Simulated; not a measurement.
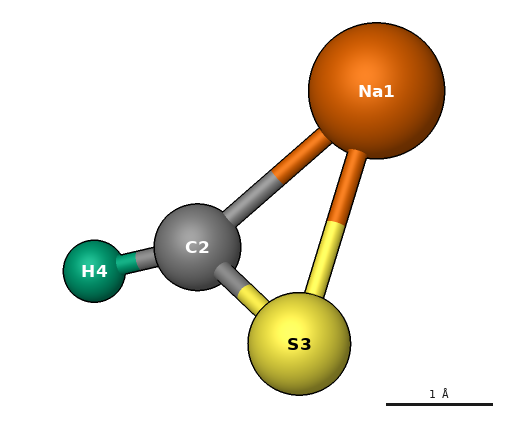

Source: calculation with the program.

Numbered structure. Geometry: moved along internal coordinates away from the minimum.

List the bonds and their lengths.

```tsv
bond	length (Å)
Na1–C2	2.269
Na1–S3	2.610
C2–S3	1.660
C2–H4	1.101
```

Time and hardware: the run behind this (4 atoms in its input) needed 1.3 s (wall time) on 2 threads (processor not recorded). The program was a development build.
